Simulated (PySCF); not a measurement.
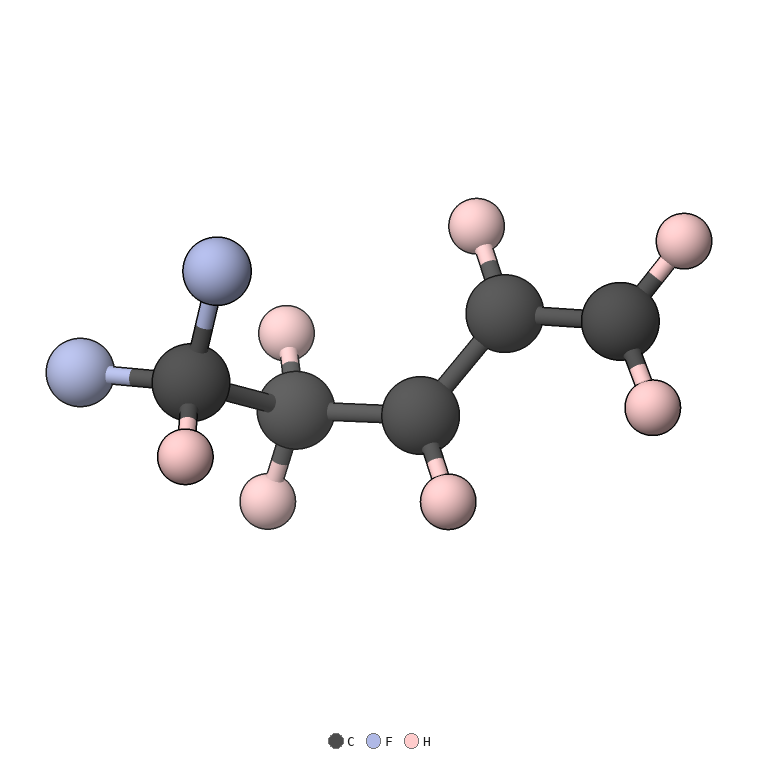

State: charge +1, singlet. Geometry: an end point of a reaction path computed with GFN2-xTB. Properties computed with PBE0/pcSseg-1, gas phase (PySCF 2.14.0).

Computed properties:

The species is C₅H₇F₂⁺ (`C=C[CH+]CC(F)F`).
- HOMO energy (Kohn–Sham orbital): −14.16 eV
- LUMO energy (Kohn–Sham orbital): −9.63 eV
- HOMO–LUMO gap: 4.53 eV

Cost: the PBE0/pcSseg-1 NMR shielding run behind this (14 atoms in its input) took 41 s (wall time) on one thread (processor not recorded).
